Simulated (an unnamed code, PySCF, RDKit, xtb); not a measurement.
# Which structure has the formula C2H8BClSi?, part 3 of 3

Task: start from the formula C2H8BClSi, draw up candidate structures, narrow them down in stages, and characterise the one that lies lowest at 298.15 K.

xtb, the unnamed code and PySCF; isolated molecules. The steps go on from the part before.

**14. Frequencies after a tight-binding relaxation (GFN2-xTB)**

Contents of start.xyz:

```xyz
13
c514b
C      0.485827     1.172456     0.651968
C     -0.228757    -0.995420    -0.913904
B      0.817311     0.004897    -0.343979
Cl     2.524212    -0.172389    -0.867449
Si    -1.016435    -0.330245    -2.518484
H      0.868832     0.903228     1.648286
H      0.989166     2.107904     0.381113
H     -0.588303     1.362133     0.754845
H     -1.061030    -1.141260    -0.212044
H      0.203314    -1.971431    -1.164409
H     -1.651371     0.994212    -2.278399
H     -2.066562    -1.274699    -2.986945
H      0.004822    -0.180462    -3.586906
```

On the command line:

```sh
$ xtb start.xyz --gfn 2 --ohess tight
```

What it wrote, cut to the lines that bear on the results:

```text
[...]
         ::                     SUMMARY                     ::
         :::::::::::::::::::::::::::::::::::::::::::::::::::::
         :: total energy             -15.901440472696 Eh    ::
         :: gradient norm              0.000213900531 Eh/a0 ::
         :: HOMO-LUMO gap              4.331493857006 eV    ::
         ::.................................................::
         :: SCC energy               -16.056810744731 Eh    ::
         :: -> isotropic ES            0.044131946690 Eh    ::
         :: -> anisotropic ES          0.004125987517 Eh    ::
         :: -> anisotropic XC          0.004100753435 Eh    ::
         :: -> dispersion             -0.008393900255 Eh    ::
         :: repulsion energy           0.155370272035 Eh    ::
         :: add. restraining           0.000000000000 Eh    ::
         :: total charge               0.000000000000 e     ::
         :::::::::::::::::::::::::::::::::::::::::::::::::::::
[...]
          | TOTAL ENERGY              -15.901440472783 Eh   |
          | TOTAL ENTHALPY            -15.800108088151 Eh   |
          | TOTAL FREE ENERGY         -15.842935750797 Eh   |
          | GRADIENT NORM               0.000214366052 Eh/α |
[...]
```

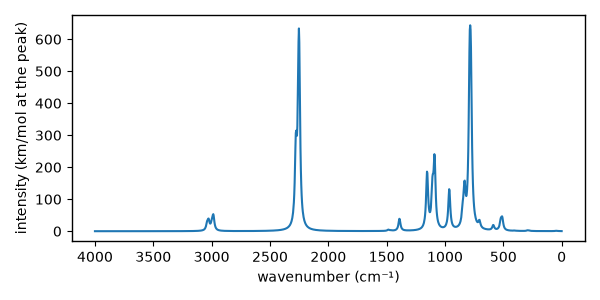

Harmonic infrared spectrum, unscaled, lines broadened by 10 cm⁻¹.

**15. Electronic excitations (TD-B3LYP/def2-SVPD)**

An in-house driver calls PySCF's response routines at TD-B3LYP/def2-SVPD; it has no typed input.

What it wrote:

```text
coarse grid: 11472 points
cycle   1  E = -855.2152008970  dE =  8.467e-02  |g| = 4.616e-01  |ddm| = 4.371e+00
cycle   2  E = -855.2007044721  dE =  1.450e-02  |g| = 5.121e-01  |ddm| = 1.202e+00
cycle   3  E = -855.2711172789  dE = -7.041e-02  |g| = 4.448e-02  |ddm| = 6.045e-01
cycle   4  E = -855.2715789632  dE = -4.617e-04  |g| = 2.524e-02  |ddm| = 1.028e-01
cycle   5  E = -855.2717595953  dE = -1.806e-04  |g| = 3.071e-03  |ddm| = 3.613e-02
cycle   6  E = -855.2717623648  dE = -2.770e-06  |g| = 1.003e-03  |ddm| = 6.780e-03
final grid: 100272 points
cycle   7  E = -855.3730766211  dE = -2.365e-05  |g| = 5.345e-03  |ddm| = 7.005e-02
cycle   8  E = -855.3730730081  dE =  3.613e-06  |g| = 6.458e-03  |ddm| = 1.491e-02
cycle   9  E = -855.3730839695  dE = -1.096e-05  |g| = 4.777e-04  |ddm| = 7.782e-03
cycle  10  E = -855.3730840372  dE = -6.768e-08  |g| = 1.435e-04  |ddm| = 8.116e-04
cycle  11  E = -855.3730840429  dE = -5.735e-09  |g| = 2.284e-05  |ddm| = 2.252e-04
cycle  12  E = -855.3730840430  dE = -1.360e-10  |g| = 7.435e-06  |ddm| = 5.048e-05
converged SCF energy = -855.3730840430

Static polarisability (au): isotropic 81.834, principal 70.087 81.421 93.994

Singlet excitations
state   eV       nm        f      main configurations
  1   5.6312    220.2   0.00754   H->L 0.98
  2   6.8271    181.6   0.17335   H-1->L 0.92
  3   7.0946    174.8   0.01185   H-2->L 0.71, H-3->L 0.15
  4   7.1593    173.2   0.00738   H-3->L 0.58, H-2->L 0.15, H-4->L 0.13
  5   7.1780    172.7   0.06062   H->L+1 0.98
  6   7.4093    167.3   0.03949   H-4->L 0.63, H-3->L 0.22, H-5->L 0.09
  7   7.5260    164.7   0.00394   H-5->L 0.74, H-4->L 0.18
  8   7.9128    156.7   0.00262   H-1->L+1 0.97

Triplet excitations (Tamm-Dancoff, eV): 5.3422 6.1417 6.5642
```

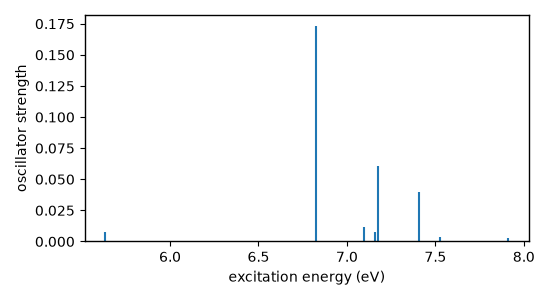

Vertical excitations as sticks.

The roots found:

| excited state | energy (eV) | strength |
| --- | --- | --- |
| 1 | 5.631 | 0.0075 |
| 2 | 6.827 | 0.1734 |
| 3 | 7.095 | 0.0118 |
| 4 | 7.159 | 0.0074 |
| 5 | 7.178 | 0.0606 |
| 6 | 7.409 | 0.0395 |
| 7 | 7.526 | 0.0039 |
| 8 | 7.913 | 0.0026 |

**16. NMR shieldings (GIAO PBE0/pcSseg-1)**

An in-house driver calls PySCF's response routines at GIAO PBE0/pcSseg-1; it has no typed input.

What it wrote:

```text
coarse grid: 11472 points
cycle   1  E = -855.1024109626  dE =  1.298e-01  |g| = 4.162e-01  |ddm| = 3.034e+00
cycle   2  E = -855.1020443974  dE =  3.666e-04  |g| = 4.236e-01  |ddm| = 6.989e-01
cycle   3  E = -855.1472571735  dE = -4.521e-02  |g| = 3.237e-02  |ddm| = 3.530e-01
cycle   4  E = -855.1474646400  dE = -2.075e-04  |g| = 2.085e-02  |ddm| = 6.193e-02
cycle   5  E = -855.1475742488  dE = -1.096e-04  |g| = 2.430e-03  |ddm| = 2.295e-02
cycle   6  E = -855.1475754868  dE = -1.238e-06  |g| = 1.095e-03  |ddm| = 3.645e-03
final grid: 100272 points
cycle   7  E = -855.1725737351  dE = -2.394e-05  |g| = 6.314e-03  |ddm| = 1.768e-02
cycle   8  E = -855.1725708949  dE =  2.840e-06  |g| = 6.934e-03  |ddm| = 9.892e-03
cycle   9  E = -855.1725830416  dE = -1.215e-05  |g| = 6.450e-04  |ddm| = 5.672e-03
cycle  10  E = -855.1725831235  dE = -8.190e-08  |g| = 1.878e-04  |ddm| = 8.572e-04
cycle  11  E = -855.1725831330  dE = -9.549e-09  |g| = 2.452e-05  |ddm| = 2.076e-04
cycle  12  E = -855.1725831332  dE = -1.503e-10  |g| = 7.927e-06  |ddm| = 3.499e-05
converged SCF energy = -855.1725831332

GIAO shielding tensors (ppm)
atom      isotropic    diamagn.    paramagn.     s11        s22        s33       span
  0 C      170.511     253.058     -82.547    153.112    170.255    188.166     35.054
  1 C      167.271     257.614     -90.343    144.899    162.610    194.304     49.405
  2 B       23.438     189.085    -165.647    -49.059     23.795     95.578    144.636
  3 Cl     686.273    1148.717    -462.445    381.137    734.658    943.023    561.886
  4 Si     421.308     878.191    -456.883    391.181    407.552    465.191     74.009
  5 H       30.481      29.850       0.631     26.784     28.462     36.199      9.415
  6 H       30.413      29.799       0.614     26.555     29.127     35.556      9.000
  7 H       30.338      32.161      -1.824     26.340     29.761     34.912      8.573
  8 H       30.132      33.069      -2.937     26.613     28.331     35.451      8.838
  9 H       30.167      30.878      -0.711     26.206     28.800     35.495      9.289
 10 H       27.444      28.080      -0.635     23.971     26.275     32.086      8.116
 11 H       27.243      27.189       0.055     24.154     24.756     32.819      8.665
 12 H       27.421      27.491      -0.070     23.712     26.436     32.114      8.401
```

Isotropic shieldings, averaged over atoms that the bond graph makes equivalent (absolute, not shifts):

| atoms | shielding (ppm) |
| --- | --- |
| C1 | 170.5 |
| C2 | 167.3 |
| B3 | 23.4 |
| Cl4 | 686.3 |
| Si5 | 421.3 |
| H6, H7, H8 | 30.41 |
| H9, H10 | 30.15 |
| H11, H12, H13 | 27.37 |

**17. The cation at the same geometry (PBE0/def2-SVPD)**

Contents of input.yaml:

```yaml
basis:
  gaussian: {orbitals: def2-SVPD}
crystal:
  periodic: [false, false, false]
  atoms:
    - {symbol: C, position_ang: [0.485827, 1.172456, 0.651968]}
    - {symbol: C, position_ang: [-0.228757, -0.995420, -0.913904]}
    - {symbol: B, position_ang: [0.817311, 0.004897, -0.343979]}
    - {symbol: Cl, position_ang: [2.524212, -0.172389, -0.867449]}
    - {symbol: Si, position_ang: [-1.016435, -0.330245, -2.518484]}
    - {symbol: H, position_ang: [0.868832, 0.903228, 1.648286]}
    - {symbol: H, position_ang: [0.989166, 2.107904, 0.381113]}
    - {symbol: H, position_ang: [-0.588303, 1.362133, 0.754845]}
    - {symbol: H, position_ang: [-1.061030, -1.141260, -0.212044]}
    - {symbol: H, position_ang: [0.203314, -1.971431, -1.164409]}
    - {symbol: H, position_ang: [-1.651371, 0.994212, -2.278399]}
    - {symbol: H, position_ang: [-2.066562, -1.274699, -2.986945]}
    - {symbol: H, position_ang: [0.004822, -0.180462, -3.586906]}
hamiltonian: {xc: pbe0}
magnetization: {spin_polarized: true, initial_magnetization: 1}
total_charge: 1
```

On the command line:

```sh
$ dft run input.yaml --threads 2 --pin off --max-ram 4350MiB --events-out events.jsonl --progress --plain --runs-dir runs
```

What it wrote, cut to the lines that bear on the results:

```text
Warning: RAYON_NUM_THREADS=2 ignored (pool sized by the plan → 2); use --threads N
[... 2 set-up lines as earlier in the session ...]
[...]
1540 factors; their error is unknown
[...]
mean field -23253.18911419 eV, -854.5389383687 hartree, gradient 4.6e-6 eV, S^2 0.754731; 7 other end points of the search recorded, 0 dependent functions left out
reference -23253.18915721 eV, -854.5389399496 hartree; 28, 27 occupied and 147, 148 virtual orbitals, 1540 factors
Total energy: -23253.18915721 eV, -854.5389399496 hartree
```

It took 20 s on 2 threads of Arm Neoverse V1, shared host; peak memory 0.63 GiB.

Difference from the parent: 10.37 eV.

**18. The anion at the same geometry (PBE0/def2-SVPD)**

input.yaml, as its differences from that of step 17:

```diff
@@ -18,4 +18,5 @@
     - {symbol: H, position_ang: [0.004822, -0.180462, -3.586906]}
-hamiltonian: {xc: pbe0}
+total_charge: -1
 magnetization: {spin_polarized: true, initial_magnetization: 1}
-total_charge: 1
+hamiltonian: {xc: {name: PBE0}}
+scf: {lower_state_search: off}
```

On the command line:

```sh
$ dft run input.yaml --threads 2 --pin off --max-ram 4350MiB --events-out events.jsonl --progress --plain --runs-dir runs
```

What it wrote, cut to the lines that bear on the results:

```text
Warning: RAYON_NUM_THREADS=2 ignored (pool sized by the plan → 2); use --threads N
[... 2 set-up lines as earlier in the session ...]
[...]
1540 factors; their error is unknown
[...]
mean field -23262.98463634 eV, -854.8989171681 hartree, gradient 5.9e-6 eV, S^2 0.755244; 0 other end points of the search recorded, 0 dependent functions left out
reference -23262.98468847 eV, -854.8989190838 hartree; 29, 28 occupied and 146, 147 virtual orbitals, 1540 factors
Total energy: -23262.98468847 eV, -854.8989190838 hartree
Checks for a lower state left out: stability, starts, cluster_reference, orbital_swaps, neighbouring_geometries, increment
```

Run time: 7.2 s. Hardware: 2 threads of Arm Neoverse V1, shared host; peak memory 0.54 GiB.

Parent less the species with the added electron: -0.57 eV. The extra electron isn't bound at this geometry, so the number measures the basis, not the molecule.

**19. The triplet at the same geometry (PBE0/def2-SVPD)**

input.yaml, as its differences from that of step 18:

```diff
@@ -1,3 +1 @@
-basis:
-  gaussian: {orbitals: def2-SVPD}
 crystal:
@@ -18,5 +16,9 @@
     - {symbol: H, position_ang: [0.004822, -0.180462, -3.586906]}
-total_charge: -1
-magnetization: {spin_polarized: true, initial_magnetization: 1}
-hamiltonian: {xc: {name: PBE0}}
-scf: {lower_state_search: off}
+basis:
+  gaussian:
+    orbitals: def2-SVPD
+magnetization:
+  spin_polarized: true
+  initial_magnetization: 2
+hamiltonian:
+  xc: pbe0
```

On the command line:

```sh
$ dft run input.yaml --threads 2 --pin off --max-ram 4350MiB --events-out events.jsonl --progress --plain --runs-dir runs
```

What it wrote, cut to the lines that bear on the results:

```text
Warning: RAYON_NUM_THREADS=2 ignored (pool sized by the plan → 2); use --threads N
[... 2 set-up lines as earlier in the session ...]
[...]
1540 factors; their error is unknown
[...]
mean field -23258.18311072 eV, -854.7224643564 hartree, gradient 3.3e-5 eV, S^2 2.005819; 4 other end points of the search recorded, 0 dependent functions left out
reference -23258.18315971 eV, -854.7224661565 hartree; 29, 27 occupied and 146, 148 virtual orbitals, 1540 factors
Total energy: -23258.18315971 eV, -854.7224661565 hartree
```

Run time: 14 s. Hardware: 2 threads of Arm Neoverse V1, shared host; peak memory 0.61 GiB.

It lies 5.37 eV above the singlet.

**20. Results**

What follows sums up all 3 parts.

| quantity | value |
| --- | --- |
| lowest structure found | CB(Cl)C[SiH3], singlet, C1 |
| next finalist | CBC[SiH2]Cl, singlet, 1.7 kcal/mol higher in G |
| share at equilibrium, among the finalists | 94.0 % |
| funnel | 157 starts, 120 minima at GFN2-xTB, 19 screening runs, 6 relaxed, 4 ranked |
| harmonic wavenumbers, lowest and highest (B3LYP/6-31G*) | 49 and 3124 cm⁻¹ |
| rotational constants, same geometry | 0.1397, 0.05474, 0.04448 cm⁻¹ |
| dipole moment (PBE0/def2-SVPD) | 1.76 D |
| HOMO energy (PBE0/def2-SVPD) | -8.38 eV |
| LUMO energy (PBE0/def2-SVPD) | -1.02 eV |
| HOMO–LUMO gap (PBE0/def2-SVPD) | 7.35 eV |
| lowest excitation (TD-B3LYP/def2-SVPD) | 5.63 eV (f = 0.008) |
| strongest of the states computed, same level | 6.83 eV (f = 0.173) |
| lowest triplet excitation, same level, Tamm-Dancoff | 5.34 eV |
| vertical ionisation energy | 10.37 eV |
| vertical electron affinity | -0.57 eV (unbound: the value depends on the basis) |
| vertical triplet less singlet | +5.37 eV |

What this shows: The lowest structure found is `CB(Cl)C[SiH3]`. The margin, 1.7 kcal/mol, is modest. r2SCAN-D4/def2-SVP, B3LYP/6-31G*, HF/def2-SVP and MP2/def2-SVP already put its bonding pattern lowest among the structures in one piece; GFN2-xTB favours the singlet CBC[SiH2]Cl; HF/STO-3G favours the singlet BC[Si@H](C)Cl (c701a, not a finalist). 42 minima inside the window were never screened. The search is not exhaustive (a finite list of starts, one conformer a finalist), so a lower isomer can't be ruled out. Patterns outside the rules of the enumeration were met only by chance.
